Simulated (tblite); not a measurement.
Geometry relaxation of C$_{3}$H$_{4}$FS

The run: geometry relaxation of C$_{3}$H$_{4}$FS, multiplicity 2. Method and program: GFN2-xTB geometry optimisation, gas phase (tblite 0.8.0).

It belongs to a series of runs on one base structure; here: H removed from sp3 C.

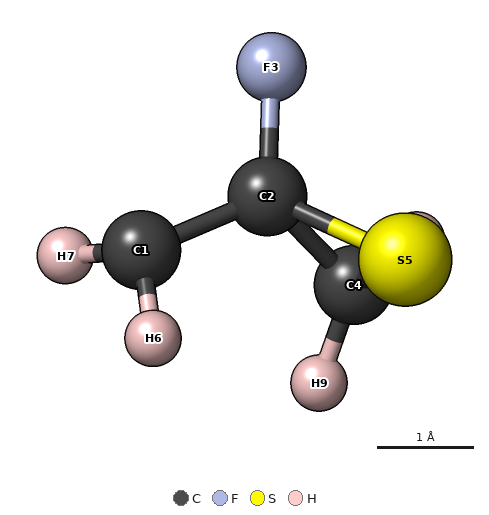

Figure 1. The starting structure (ball-and-stick view, seen at a tilt; atoms are numbered from 1 in the order of the input).

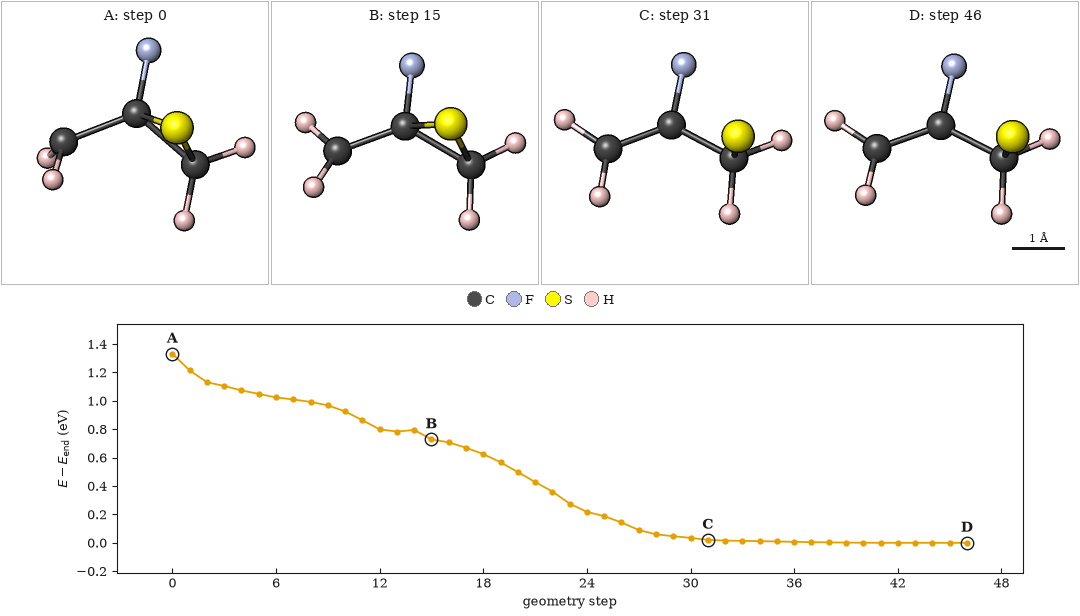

Figure 2. Frames of the relaxation (ball-and-stick view, seen at a tilt) above the curves, on which the letters mark them (steps are counted from 0).

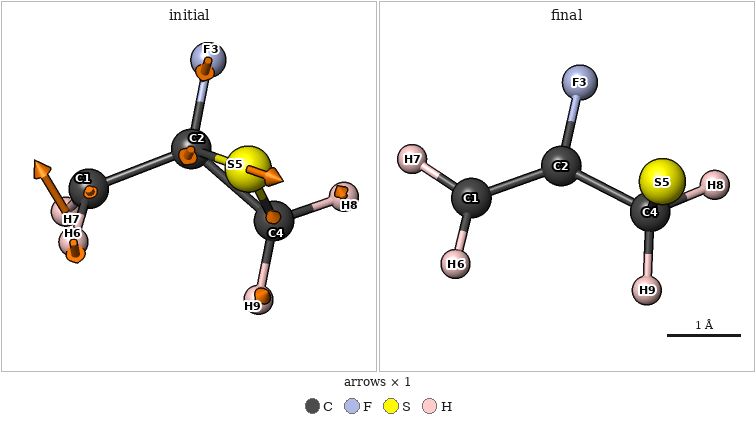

Figure 3. Before (left) and after (right) the relaxation, at one scale (ball-and-stick view, seen at a tilt). The orange arrows give the displacements, at true length. The atom that moves furthest after the best rigid fit is H7 (0.92 Å). Largest moves by element: H 0.92 Å, S 0.65 Å, F 0.53 Å, C 0.43 Å. Among the contacts that change: C2–S5 1.814 → 2.724 Å, C1–C2 1.518 → 1.320 Å, C2–F3 1.380 → 1.351 Å, C4–H9 1.116 → 1.090 Å. Bonds break: C2–S5 (1.81 → 2.72 Å). Among the angles that change: C2–C4–S5 66.1° → 110.7°, S5–C4–H9 117.5° → 107.0°, C1–C2–C4 117.8° → 127.1°. Over 46 geometry steps the energy falls by 1.332 eV. Largest force component: 1.5 eV/Å at the start, 0.007 eV/Å at the end. (Atoms are counted from 1 in the order of the input.)

The input that produced these results follows, with the program's output.

The input
```
{"job": {"kind": "relax", "xc": "GFN2-xTB", "basis": "xTB"}, "charge": 0, "multiplicity": 2}
C      1.395700     0.267700    -0.361000
C     -0.089900     0.556600    -0.238100
F     -0.475800     1.876700    -0.119600
C     -0.956000    -0.482900     0.437000
S     -1.094300    -0.472900    -1.344100
H      1.609200    -0.696600    -0.834900
H      1.966300     0.447300     0.556700
H     -1.862800    -0.116200     0.967600
H     -0.478800    -1.373700     0.911200
```

The first line tells a small driver script what to run in tblite; the rest is the geometry in Å.

Command:
```bash
OMP_NUM_THREADS=1 python <driver script> task.json out
```

The program's output
```
step      E/eV     max force
  0    -443.99194    1.967
  1    -444.10915    1.219
  2    -444.19280    0.808
  3    -444.21879    0.597
  4    -444.25024    0.515
  5    -444.27465    0.644
  6    -444.29979    0.512
  7    -444.31360    0.444
  8    -444.33138    0.392
  9    -444.35529    0.624
 10    -444.39838    0.954
 11    -444.45997    1.068
 12    -444.52469    0.772
 13    -444.53974    1.486
 14    -444.52889    1.478
 15    -444.59498    0.732
 16    -444.61635    0.402
 17    -444.65375    0.548
 18    -444.69870    0.749
 19    -444.75639    0.839
 20    -444.82529    0.818
 21    -444.89544    0.961
 22    -444.96221    0.983
 23    -445.04785    0.844
 24    -445.10565    0.908
 25    -445.13587    1.276
 26    -445.18024    0.859
 27    -445.23329    0.414
 28    -445.26391    0.373
 29    -445.27735    0.569
 30    -445.28878    0.341
 31    -445.30303    0.165
 32    -445.30785    0.133
 33    -445.31001    0.117
 34    -445.31175    0.119
 35    -445.31423    0.141
 36    -445.31681    0.137
 37    -445.31898    0.116
 38    -445.32064    0.114
 39    -445.32204    0.108
 40    -445.32310    0.094
 41    -445.32357    0.046
 42    -445.32369    0.019
 43    -445.32372    0.014
 44    -445.32374    0.012
 45    -445.32376    0.011
 46    -445.32377    0.009
```

Trajectory as extended XYZ (Å, eV, eV/Å), 11 of the 47 frames kept, from step=0 to step=46
```
9
Properties=species:S:1:pos:R:3:forces:R:3 step=0 energy=-443.99194
C     1.3957    0.2677   -0.3610   -1.5210  -0.4000   1.1810
C    -0.0899    0.5566   -0.2381    1.3470  -0.3230  -0.4530
F    -0.4758    1.8767   -0.1196    0.3990  -0.9950   0.1140
C    -0.9560   -0.4829    0.4370   -0.2480  -0.0350   0.7860
S    -1.0943   -0.4729   -1.3441   -0.2130   0.1060  -0.2170
H     1.6092   -0.6966   -0.8349   -0.0750   0.6850   0.0420
H     1.9663    0.4473    0.5567   -0.0780   0.3470  -0.6510
H    -1.8628   -0.1162    0.9676    0.7380  -0.2680  -0.3460
H    -0.4788   -1.3737    0.9112   -0.3500   0.8830  -0.4570
9
Properties=species:S:1:pos:R:3:forces:R:3 step=5 energy=-444.27465
C     1.3291    0.1913   -0.2551    0.0100   0.0240   0.0020
C    -0.0756    0.4998   -0.2528    0.4510   0.0930   0.0720
F    -0.4174    1.7980   -0.0944    0.0090   0.3160   0.1040
C    -0.9707   -0.4740    0.4254   -0.4660  -0.4100   0.1700
S    -1.1297   -0.4689   -1.3625   -0.1380  -0.0670  -0.1620
H     1.6125   -0.6477   -0.8463    0.2530  -0.2640  -0.0720
H     1.9870    0.5408    0.5141    0.0250   0.3420  -0.1260
H    -1.8290   -0.1054    0.9649   -0.0990   0.1430   0.0470
H    -0.4927   -1.3278    0.8815   -0.0450  -0.1770  -0.0350
9
Properties=species:S:1:pos:R:3:forces:R:3 step=9 energy=-444.35529
C     1.3333    0.1347   -0.2053    0.0840   0.0940  -0.1850
C    -0.0515    0.4648   -0.2226   -0.5030  -0.1540   0.1230
F    -0.3650    1.7888   -0.0506    0.1080  -0.3860   0.0880
C    -1.0378   -0.5126    0.4070    0.4500   0.4320  -0.0290
S    -1.1677   -0.4676   -1.3791    0.1690   0.1650   0.1870
H     1.6746   -0.6620   -0.8437    0.0680   0.0310   0.3410
H     2.0006    0.6843    0.4356    0.0180   0.0820  -0.3450
H    -1.8444   -0.0649    0.9775    0.0090  -0.1390  -0.1150
H    -0.5285   -1.3594    0.8561   -0.4020  -0.1250  -0.0640
9
Properties=species:S:1:pos:R:3:forces:R:3 step=14 energy=-444.52889
C     1.3992    0.1393   -0.2167    0.5900   0.9920   0.1800
C     0.0215    0.3348   -0.0302    1.2210   0.4110   0.0100
F    -0.2145    1.6518    0.1496   -0.4620   0.4230   0.3110
C    -1.0739   -0.5176    0.4367   -0.7720  -1.0870  -0.1260
S    -1.1904   -0.3787   -1.3594   -0.1790  -0.1150  -0.4080
H     1.9250   -0.7340   -0.5694   -0.4580   0.1070   0.2600
H     1.9750    1.1035   -0.1216   -0.5230  -1.3400  -0.3380
H    -1.9095   -0.0325    0.9414    0.3440   0.0400   0.0380
H    -0.9188   -1.5605    0.7445    0.2400   0.5690   0.0730
9
Properties=species:S:1:pos:R:3:forces:R:3 step=18 energy=-444.69870
C     1.4217    0.1875   -0.2073   -0.1960  -0.5170  -0.1370
C     0.0652    0.3469    0.0147    0.4160   0.2680   0.4070
F    -0.2454    1.6468    0.2174   -0.2620   0.2430   0.1800
C    -1.0846   -0.5380    0.3827    0.2190  -0.5870   0.0270
S    -1.2073   -0.3820   -1.4041   -0.1620  -0.1750  -0.2290
H     1.8847   -0.7600   -0.4894   -0.3450   0.5480   0.3050
H     2.0011    1.1090   -0.2308   -0.1230  -0.5110  -0.1250
H    -1.8788   -0.0364    0.9336    0.1620   0.1160  -0.1150
H    -0.9430   -1.5680    0.7580    0.2910   0.6150  -0.3130
9
Properties=species:S:1:pos:R:3:forces:R:3 step=23 energy=-445.04785
C     1.3621    0.2121   -0.1827    0.1760   0.3910   0.1910
C     0.1235    0.4631    0.2095   -0.0490  -0.0260  -0.2340
F    -0.3726    1.7105    0.3584    0.5580   0.0700   0.1260
C    -0.9854   -0.5240    0.2625   -0.2160   0.6780  -0.1150
S    -1.3311   -0.5095   -1.5469   -0.3420  -0.4910   0.5950
H     1.6769   -0.7920   -0.3371    0.0440  -0.3730  -0.0180
H     2.0976    0.9719   -0.3448    0.0500   0.2360   0.0800
H    -1.7714   -0.0443    0.8415   -0.5140  -0.1240  -0.2450
H    -0.7858   -1.4819    0.7143    0.2920  -0.3590  -0.3800
9
Properties=species:S:1:pos:R:3:forces:R:3 step=28 energy=-445.26391
C     1.3779    0.2080   -0.1257   -0.0170  -0.0740  -0.2150
C     0.1325    0.4869    0.1976   -0.1690   0.3180  -0.0490
F    -0.2606    1.7604    0.3908    0.0900   0.1680   0.1520
C    -1.0001   -0.4695    0.2378    0.0070  -0.0230  -0.0760
S    -1.4764   -0.6621   -1.5014   -0.2380  -0.1590  -0.0540
H     1.6426   -0.7983   -0.3662    0.1740  -0.1920   0.0810
H     2.1051    0.9743   -0.2581    0.2860   0.2150   0.1050
H    -1.8474   -0.0582    0.7937    0.1140  -0.2170  -0.0280
H    -0.6600   -1.4355    0.6063   -0.2480  -0.0370   0.0830
9
Properties=species:S:1:pos:R:3:forces:R:3 step=32 energy=-445.30785
C     1.3800    0.2180   -0.1367    0.0760   0.0530  -0.0950
C     0.1338    0.5250    0.1708   -0.0640  -0.0730   0.0450
F    -0.2189    1.7999    0.4359   -0.0340  -0.0950  -0.0330
C    -0.9941   -0.4537    0.2042    0.0040  -0.0210  -0.0710
S    -1.5605   -0.7368   -1.4967   -0.0620  -0.0270  -0.0050
H     1.6399   -0.8042   -0.3459    0.0570   0.0880  -0.0110
H     2.1406    0.9730   -0.2225    0.0210  -0.0500   0.0970
H    -1.8492   -0.0989    0.7760    0.0260   0.1100   0.0530
H    -0.6581   -1.4164    0.5897   -0.0250   0.0150   0.0200
9
Properties=species:S:1:pos:R:3:forces:R:3 step=37 energy=-445.31898
C     1.3880    0.2252   -0.1527    0.0170  -0.0430   0.1060
C     0.1346    0.5061    0.1558    0.0640   0.0490  -0.0690
F    -0.2189    1.7792    0.4244   -0.0740   0.0340   0.0420
C    -1.0065   -0.4566    0.1930    0.0650   0.0140   0.0250
S    -1.6004   -0.7588   -1.4928   -0.0530  -0.0050   0.0320
H     1.6751   -0.7849   -0.3713    0.0340  -0.0270  -0.0340
H     2.1540    0.9800   -0.1640   -0.0690   0.0050  -0.0240
H    -1.8377   -0.0711    0.7878    0.0610   0.0290  -0.0780
H    -0.6746   -1.4131    0.5946   -0.0460  -0.0560   0.0000
9
Properties=species:S:1:pos:R:3:forces:R:3 step=41 energy=-445.32357
C     1.4001    0.2233   -0.1435    0.0110   0.0180  -0.0030
C     0.1427    0.4986    0.1493   -0.0450  -0.0090   0.0070
F    -0.2242    1.7673    0.4331    0.0190  -0.0070  -0.0090
C    -1.0028   -0.4584    0.1884    0.0040  -0.0120  -0.0270
S    -1.6312   -0.7683   -1.4851   -0.0040   0.0190   0.0220
H     1.7025   -0.7796   -0.3781   -0.0030   0.0110   0.0020
H     2.1484    0.9953   -0.1592   -0.0080  -0.0170   0.0070
H    -1.8239   -0.0487    0.7786    0.0100   0.0030  -0.0170
H    -0.6980   -1.4235    0.5913    0.0150  -0.0040   0.0190
9
Properties=species:S:1:pos:R:3:forces:R:3 step=46 energy=-445.32377
C     1.3995    0.2238   -0.1433    0.0010  -0.0030   0.0010
C     0.1415    0.4982    0.1480    0.0040   0.0010  -0.0040
F    -0.2232    1.7672    0.4317   -0.0030   0.0000  -0.0010
C    -1.0023   -0.4599    0.1866    0.0030   0.0010   0.0050
S    -1.6348   -0.7681   -1.4836   -0.0050   0.0040  -0.0070
H     1.7019   -0.7783   -0.3795    0.0020  -0.0040   0.0010
H     2.1487    0.9941   -0.1545    0.0000   0.0040   0.0000
H    -1.8224   -0.0480    0.7761   -0.0030  -0.0020   0.0010
H    -0.6952   -1.4231    0.5934    0.0020   0.0000   0.0030
```

Results in brief

```csv
quantity,value
outcome,converged
total energy,−445.3238 eV
hardware,"1 CPU thread, shared host"
peak memory,0.18 GiB
```

Timing: the GFN2-xTB geometry optimisation behind this (9 atoms in its input) took 0.15 s (wall time) on one thread of Arm Neoverse V2. The machine was shared with other jobs, which can slow a run.
